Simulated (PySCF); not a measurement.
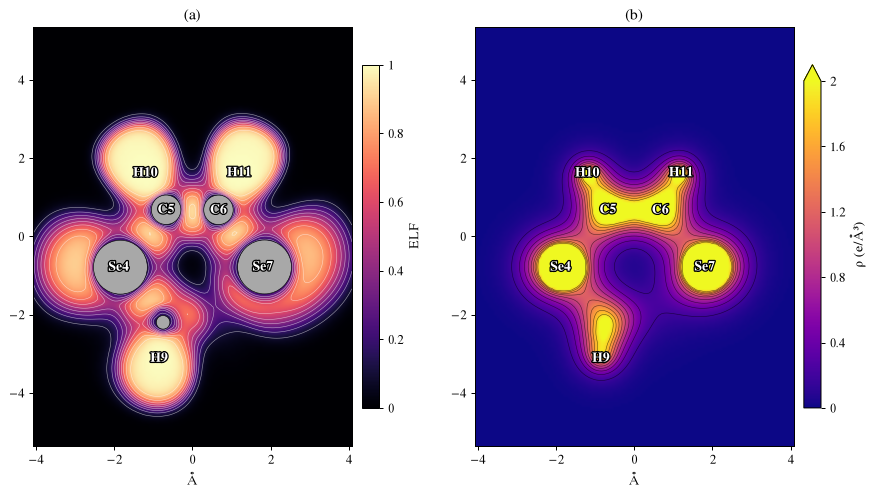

Figure 1: C$_{4}$H$_{4}$FSe$_{2}$ (doublet). (a) electron localisation function; (b) electron density on the plane of atoms C5, C6 and Se7. Grey discs cover the atomic cores in the ELF map.

Geometry: GFN2-xTB.

All numbers below come from PySCF 2.14.0, density-fitted response routines, UKS B3LYP, def2-TZVP-core on Se, pcH-1 on C F H, non-relativistic, mean-field spin-orbit, GIAO.

The calculation's input:

```
{"job": {"kind": "epr", "basis": "pcH-1"}, "charge": 0, "multiplicity": 2}
F     -1.329487     0.891059    -0.867986
C     -1.450073     0.033198     0.178737
C     -0.999550    -1.283427    -0.068350
Se     0.610518    -1.581214    -0.923188
C      1.524440     0.033095    -0.598465
C      1.290764     0.940349     0.356830
Se    -0.112490     1.010639     1.599360
H     -2.434560     0.144878     0.631118
H     -1.441127    -2.112455     0.458198
H      2.367158     0.158512    -1.264317
H      1.979831     1.768035     0.472100
```

Command:

```sh
OMP_NUM_THREADS=1 python probes_run.py task.json out
```

**Describe what can be read from this map.**

- The plane passes through Se, C and H nuclei.
- C–C (1.34 Å): ρ at the midpoint is about 2.3 e/Å³; the ELF peaks at about 0.90 between the atoms (a short, multiple covalent bond).
- C–Se (1.88 Å): ρ at the midpoint is about 1.1 e/Å³; the ELF peaks at about 0.90 between the atoms: localised, covalent bonding.
- C–H (1.08 Å): ρ is about 2 e/Å³ halfway; the ELF climbs to about 1 towards the hydrogen, as it does in any bond to H (a covalent bond by its length).
- The ELF also peaks beside Se4 and Se7, away from the bonds: non-bonding electrons, paired or unpaired.

Timing: the PySCF run behind this (11 atoms in its input) took 7.7 min on one thread of Arm Neoverse V1, with a peak memory of 1.4 GiB. The host was shared with other jobs.
